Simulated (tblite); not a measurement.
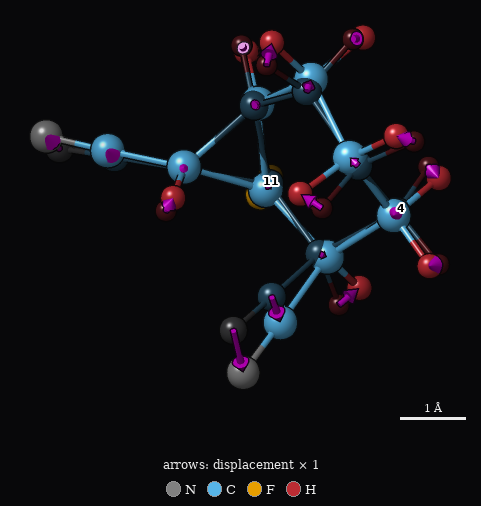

This is a relaxation of C9H9FN2. The starting structure is drawn faded, the final one solid; purple arrows show the displacements, at their true length. The two geometries are superimposed by the best rigid fit.

Style: ball-and-stick. Shown from a free direction.

All numbers below come from GFN2-xTB geometry optimisation, gas phase in tblite. 

**Atoms of which element are displaced furthest, and by how much?**

Nitrogen: up to 0.93 Å, against 0.59 Å for carbon.

**What did the optimiser do to the structure, and how much energy did it gain?**

After 90 geometry steps the energy has fallen by 18.9 kcal/mol. The atom that moves furthest after the best rigid fit is an N atom (0.93 Å). By element the largest moves are N 0.93 Å, C 0.59 Å, H 0.46 Å, F 0.32 Å. Near-neighbour distances that change, for instance: C–C 1.470 → 1.523 Å, C–H 1.135 → 1.084 Å, C–C 1.494 → 1.448 Å, C–C 1.466 → 1.421 Å. Bond angles that change, for instance: C–C–C 111.9° → 119.7°, C–C–C 113.7° → 120.7°, C–C–H 114.7° → 107.6°. Among other motions, torsion angles change about C–C by about 25°, C–C by about 25°.
